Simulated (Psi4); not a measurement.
**CH5BN2 (SMILES NC1BN1): PBE/cc-pVDZ**

Aim: the vertical singlet–triplet gap of CH5BN2 at PBE/cc-pVDZ, from 2 runs. 

Program for the calculation: Psi4 1.11.

1 further run of the same task is left out (it didn't finish).

### Step 1. The system as given

The species is CH5BN2 (9 atoms), meant as a singlet with charge 0. SMILES: `NC1BN1`. The coordinates come from a PBE0-D4/def2-TZVP relaxation. This is one conformer, not always the lowest.

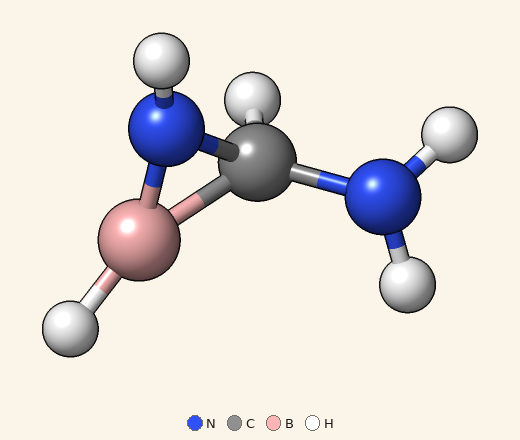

The structure, seen from a chosen angle (nitrogen blue, carbon grey, boron pink, hydrogen white).

### Step 2. Energy and gradient at PBE/cc-pVDZ

Input file input.in:

```
memory 1.6 GB

molecule molecule1 {
  0 1
  N      0.27004186     2.25708888    -1.21055856
  C     -0.68823825    -0.14588686    -0.42008612
  B      1.11720608    -2.25652197     0.57296496
  N     -0.24660926    -0.88798231     2.21381415
  H      1.48154528     2.11157997    -2.67774192
  H     -1.11474944     3.48200936    -1.68639159
  H     -2.58212178    -0.59942113    -1.10114341
  H      2.67245069    -3.85315157     0.36792968
  H     -0.74228442    -0.19501974     3.90852054
  units au
  symmetry c1
  no_reorient
  no_com
}

set {
  basis cc-pVDZ
  reference rks
  puream true
  e_convergence 1e-09
  d_convergence 1e-08
  scf_type pk
  dft_radial_points 99
  dft_spherical_points 590
}

e = gradient("pbe")
```

Launch:

```console
$ psi4 -i input.in -o input.out -n 1
```

input.out:

```text
[...]
  Running in c1 symmetry.
[...]
  Nuclear repulsion =  109.448343824490209
[...]
  Multiplicity = 1
[...]
  Nalpha       = 15
  Nbeta        = 15
[...]
    Number of basis functions: 81
[...]
   @RKS iter   1:  -174.73620757222142    1.33193e-01   1.20590e-02 ADIIS/DIIS
[...]
   @RKS iter  13:  -175.21065989379616   -5.68434e-13   1.34493e-09 DIIS
[...]
    Orbital Energies [Eh]
    ---------------------
    Doubly Occupied:
       1A    -13.996877     2A    -13.968050     3A     -9.926066
       4A     -6.503331     5A     -0.849651     6A     -0.770051
       7A     -0.573855     8A     -0.486365     9A     -0.430548
      10A     -0.401757    11A     -0.382872    12A     -0.312264
      13A     -0.245557    14A     -0.227456    15A     -0.185352
[...]
  @RKS Final Energy:  -175.21065989379616
   => Energetics <=
    Nuclear Repulsion Energy =            109.4483438244902089
    One-Electron Energy =                -452.9231845112052497
    Two-Electron Energy =                 193.2655968340859545
    DFT Exchange-Correlation Energy =     -25.0014160411670936
    Empirical Dispersion Energy =           0.0000000000000000
    VV10 Nonlocal Energy =                  0.0000000000000000
    Total Energy =                       -175.2106598937961621
[...]
 Multipole Moments:
 ------------------------------------------------------------------------------------
     Multipole            Electronic (a.u.)      Nuclear  (a.u.)        Total (a.u.)
 ------------------------------------------------------------------------------------
 L = 1.  Multiply by 2.5417464519 to convert [e a0] to [Debye]
 Dipole X            :         -1.7164831            1.3354694           -0.3810136
 Dipole Y            :          1.9424581           -1.6281881            0.3142700
 Dipole Z            :         -6.1940799            6.1782705           -0.0158094
 Magnitude           :                                                    0.4941528
[...]
  -Total Gradient:
     Atom            X                  Y                   Z
    ------   -----------------  -----------------  -----------------
       1       -0.005306315699     0.000279546733    -0.015118929217
       2       -0.000345093187    -0.006355763467     0.008801320769
       3       -0.008507758781     0.009658456469     0.006704808327
       4        0.002515236396    -0.000739874905    -0.007252037296
       5       -0.007722792970     0.000940645703     0.011104860096
       6        0.009605328878    -0.008053902257     0.005159412047
       7        0.011616199394     0.003451706534     0.003639624992
       8       -0.005600116205     0.005795715474     0.000412626745
       9        0.003745274541    -0.004977878284    -0.013450002373
[...]
```

It took 31 s on 1 thread of Intel Xeon Platinum 8375C at 2.90GHz (Ice Lake), shared host; peak memory 0.9 GiB.

### Step 3. The triplet at the same level

Input file ch5bn2.json:

```json
{
  "schema_name": "qcschema_input",
  "schema_version": 1,
  "molecule": {
    "schema_name": "qcschema_molecule",
    "schema_version": 2,
    "symbols": ["N", "C", "B", "N", "H", "H", "H", "H", "H"],
    "geometry": [0.27004186, 2.25708888, -1.21055856, -0.68823825, -0.14588686, -0.42008612, 1.11720608, -2.25652197, 0.57296496, -0.24660926, -0.88798231, 2.21381415, 1.48154528, 2.11157997, -2.67774192, -1.11474944, 3.48200936, -1.68639159, -2.58212178, -0.59942113, -1.10114341, 2.67245069, -3.85315157, 0.36792968, -0.74228442, -0.19501974, 3.90852054],
    "molecular_charge": 0,
    "molecular_multiplicity": 3,
    "fix_symmetry": "c1",
    "fix_com": true,
    "fix_orientation": true
  },
  "driver": "gradient",
  "model": {
    "method": "pbe",
    "basis": "cc-pVDZ"
  },
  "keywords": {
    "reference": "uks",
    "puream": true,
    "e_convergence": 1e-09,
    "d_convergence": 1e-08,
    "scf_type": "pk",
    "dft_radial_points": 99,
    "dft_spherical_points": 590,
    "maxiter": 100,
    "scf_properties": ["MULLIKEN_CHARGES", "MAYER_INDICES", "DIPOLE"]
  }
}
```

Launch:

```console
$ psi4 --qcschema ch5bn2.json -n 1 --memory 1600MB
```

stdout:

```text
[...]
  Running in c1 symmetry.
[...]
  Nuclear repulsion =  109.448343824490209
[...]
  Multiplicity = 3
[...]
  Nalpha       = 16
  Nbeta        = 14
[...]
    Number of basis functions: 81
[...]
   @UKS iter   1:  -174.46455286082306    4.04848e-01   1.17619e-02 ADIIS/DIIS
[...]
   @UKS iter  18:  -175.02061566411737   -7.95808e-13   8.44658e-09 DIIS
[...]
   @S^2 Observed:                2.004162849E+00
[...]
  @UKS Final Energy:  -175.02061566411737
   => Energetics <=
    Nuclear Repulsion Energy =            109.4483438244902089
    One-Electron Energy =                -452.0095965643452018
    Two-Electron Energy =                 192.4975485677707070
    DFT Exchange-Correlation Energy =     -24.9569114920330897
    Empirical Dispersion Energy =           0.0000000000000000
    VV10 Nonlocal Energy =                  0.0000000000000000
    Total Energy =                       -175.0206156641173720
[...]
 Multipole Moments:
 ------------------------------------------------------------------------------------
     Multipole            Electronic (a.u.)      Nuclear  (a.u.)        Total (a.u.)
 ------------------------------------------------------------------------------------
 L = 1.  Multiply by 2.5417464519 to convert [e a0] to [Debye]
 Dipole X            :         -2.1773630            1.3354694           -0.8418936
 Dipole Y            :          2.8960566           -1.6281881            1.2678685
 Dipole Z            :         -6.3477429            6.1782705           -0.1694724
 Magnitude           :                                                    1.5313380
[...]
  Mulliken Charges: (a.u.)
   Center  Symbol    Alpha    Beta     Spin     Total
       1     N     3.63937  3.39404  0.24532 -0.03341
       2     C     3.06511  2.86249  0.20262  0.07241
       3     B     3.21684  2.21081  1.00603 -0.42765
       4     N     3.67961  3.21178  0.46783  0.10861
       5     H     0.46635  0.42157  0.04478  0.11209
       6     H     0.49877  0.45702  0.04175  0.04420
       7     H     0.49268  0.48619  0.00649  0.02113
       8     H     0.48122  0.50679 -0.02557  0.01198
       9     H     0.46006  0.44930  0.01076  0.09064
   Total alpha = 16.00000, Total beta = 14.00000, Total charge =  0.00000
[...]
  -Total Gradient:
     Atom            X                  Y                   Z
    ------   -----------------  -----------------  -----------------
       1        0.011966793625     0.013877279401    -0.022793979525
       2        0.010318691297    -0.032903932514     0.012264095739
       3       -0.081493702921     0.078314665179     0.050062754761
       4        0.060015016905    -0.039576883827    -0.059321285804
       5       -0.023650438900     0.001375964740     0.000176193525
       6        0.018617429151    -0.015086900017     0.009560466564
       7        0.010947805400     0.007923460809     0.006484882112
       8        0.000733980511     0.008984242349     0.009423592719
       9       -0.007455892769    -0.022909207069    -0.005855043511
[...]
```

The result, in JSON:

```text
{
 "driver": "gradient",
 "model": {
  "method": "pbe",
  "basis": "cc-pVDZ"
 },
 "success": true,
 "return_result": [0.011966793625070637, 0.013877279400974218, -0.02279397952488227, 0.01031869129654496, -0.032903932514365124, 0.01226409573947132, -0.0814937029211644, 0.07831466517891747, 0.050062754761459785, 0.06001501690548164, -0.03957688382652329, -0.059321285803818735, -0.02365043889984514, 0.001375964739921652, 0.00017619352451925252, 0.01861742915064063, -0.015086900017358462, 0.009560466563609496, 0.010947805399910748, 0.00792346080891295, 0.006484882111582227, 0.0007339805111302167, 0.008984242348753682, 0.00942359271868796, -0.007455892769073158, -0.022909207068540535, -0.0058550435114390065],
 "properties": {
  "calcinfo_nbasis": 81,
  "calcinfo_nmo": 81,
  "calcinfo_nalpha": 16,
  "calcinfo_nbeta": 14,
  "calcinfo_natom": 9,
  "nuclear_repulsion_energy": 109.44834382449021,
  "return_energy": -175.02061566411737,
  "return_gradient": [0.011966793625070637, 0.013877279400974218, -0.02279397952488227, 0.01031869129654496, -0.032903932514365124, 0.01226409573947132, -0.0814937029211644, 0.07831466517891747, 0.050062754761459785, 0.06001501690548164, -0.03957688382652329, -0.059321285803818735, -0.02365043889984514, 0.001375964739921652, 0.00017619352451925252, 0.01861742915064063, -0.015086900017358462, 0.009560466563609496, 0.010947805399910748, 0.00792346080891295, 0.006484882111582227, 0.0007339805111302167, 0.008984242348753682, 0.00942359271868796, -0.007455892769073158, -0.022909207068540535, -0.0058550435114390065],
  "scf_one_electron_energy": -452.0095965643452,
  "scf_two_electron_energy": 192.4975485677707,
  "scf_xc_energy": -24.95691149203309,
  "scf_dipole_moment": [-0.8418936129239967, 1.2678684782504626, -0.16947235742516753],
  "scf_total_energy": -175.02061566411737,
  "scf_total_gradient": [0.011966793625070637, 0.013877279400974218, -0.02279397952488227, 0.01031869129654496, -0.032903932514365124, 0.01226409573947132, -0.0814937029211644, 0.07831466517891747, 0.050062754761459785, 0.06001501690548164, -0.03957688382652329, -0.059321285803818735, -0.02365043889984514, 0.001375964739921652, 0.00017619352451925252, 0.01861742915064063, -0.015086900017358462, 0.009560466563609496, 0.010947805399910748, 0.00792346080891295, 0.006484882111582227, 0.0007339805111302167, 0.008984242348753682, 0.00942359271868796, -0.007455892769073158, -0.022909207068540535, -0.0058550435114390065],
  "scf_iterations": 18
 }
}
```

Run time: 54 s. Hardware: 1 thread of Intel Xeon Platinum 8375C at 2.90GHz (Ice Lake), shared host; peak memory 0.9 GiB.

### Step 4. What came out

Level: PBE/cc-pVDZ.

| quantity | value |
| --- | --- |
| singlet: total energy | -175.21066 Eh |
| singlet: dipole moment | 1.26 D |
| singlet: HOMO energy | -5.04 eV |
| singlet: LUMO energy | -0.37 eV |
| singlet: HOMO–LUMO gap | 4.67 eV |
| singlet: largest force on an atom | 0.824 eV/Å |
| triplet: total energy | -175.02062 Eh |
| triplet: dipole moment | 3.89 D |
| triplet: HOMO energy (highest over α and β) | -0.81 eV |
| triplet: ⟨S²⟩ | 2.004 |
| triplet: largest force on an atom | 6.357 eV/Å |
| vertical energy of the triplet above the singlet | 5.171 eV |

At this shape the triplet lies 5.17 eV (499 kJ/mol) above the singlet. The largest force (singlet) is 0.82 eV/Å: the shape isn't a stationary point for this species at this level.
